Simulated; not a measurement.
CH6ClSi2 (doublet)

Input file:

```
crystal:
  periodic: [false, false, false]
  atoms:
    - {symbol: C, position_ang: [0.300448, -0.275624, 1.517584]}
    - {symbol: Cl, position_ang: [0.386404, -0.314354, -1.684769]}
    - {symbol: Si, position_ang: [-0.779680, -0.597403, 0.023985]}
    - {symbol: Si, position_ang: [-1.666190, -2.751616, -0.082953]}
    - {symbol: H, position_ang: [-0.287828, -0.382291, 2.437941]}
    - {symbol: H, position_ang: [0.707194, 0.742885, 1.480174]}
    - {symbol: H, position_ang: [1.136997, -0.982620, 1.556446]}
    - {symbol: H, position_ang: [-1.885010, 0.401911, -0.039094]}
    - {symbol: H, position_ang: [-2.657307, -3.031614, 1.002223]}
    - {symbol: H, position_ang: [-0.627172, -3.824674, -0.122471]}
basis:
  gaussian:
    orbitals: def2-TZVPD
magnetization:
  spin_polarized: true
  initial_magnetization: 1
hamiltonian:
  xc: {name: PBE0}
output: {forces: true, orbitals: {seedname: orbitals}}
```

Run with:

```sh
dft run input.yaml --threads 2 --pin off --max-ram 4350MiB --events-out events.jsonl --progress --plain --runs-dir runs
```

Geometry: PBE0-D3(BJ)/pcseg-1.

Computed with isolated molecule in a Gaussian basis; Kohn-Sham density functional theory, functional PBE0.

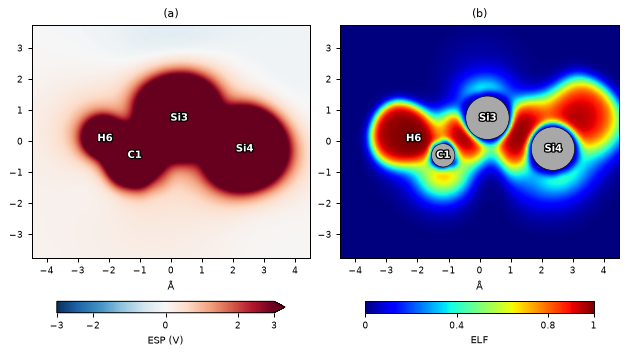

Figure 1. (a) electrostatic potential; (b) electron localisation function on the plane of atoms Si3, C1 and H6. Grey discs cover the atomic cores in the ELF map.

Q: Describe what can be read from this map.

A: Atoms in the plane: C, Si and H.
C–Si (1.87 Å): the ELF peaks at about 0.95 between the atoms; localised, covalent bonding.
Si–Si (2.33 Å): the ELF peaks at about 1 between the atoms (localised, covalent bonding).
C–H (1.10 Å): the ELF climbs to about 1 towards the hydrogen, as it does in any bond to H (a covalent bond by its length).
The ELF also peaks beside Si4, away from the bonds: non-bonding electrons, paired or unpaired.
In this plane, outside the dense part of the molecule, the potential is most negative (−0.3 V) near Cl2, which lies off the plane.

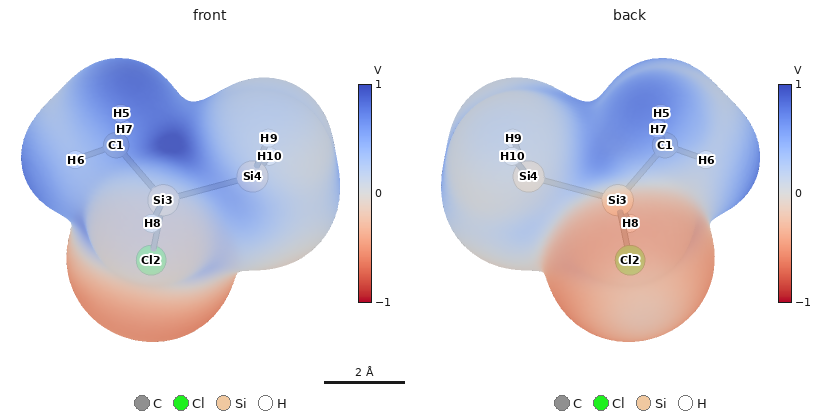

Figure 2. The electrostatic potential painted on the density surface at 0.001 e/bohr³, seen from the front and from behind; the colour scale runs from red (negative) to blue (positive).

Q: Describe the electrostatic potential map.

A: The most negative region (about −0.5 V, or −12 kcal/mol for a unit charge) lies over Cl2, the most positive (about +0.9 V, or +21 kcal/mol for a unit charge) over Si3.

Q: How polar is the molecule by this calculation?

A: Its dipole moment is 1.87 D.

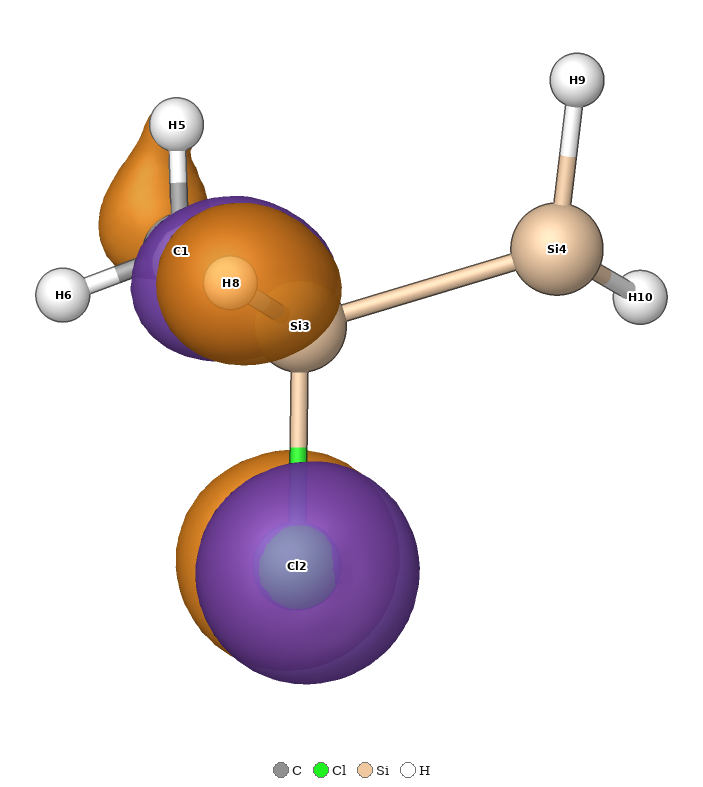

Figure 3. The HOMO−1 (β) at ±0.15 Å⁻³ᐟ² (orange and purple are the two phases), seen at a tilt.

Q: Where does this orbital lie, and at what energy?

A: By Hirshfeld shares it lies mainly on Cl2 (about 55 %), Si3 (about 15 %), C1 (about 15 %) and H8 (about 10 %). Its energy is −8.77 eV.

Run time: the run behind this (10 atoms in its input) took 9.3 s of wall time on 2 threads of Intel Xeon 6975P-C (Granite Rapids). The host was shared with other jobs. The program was a development build.
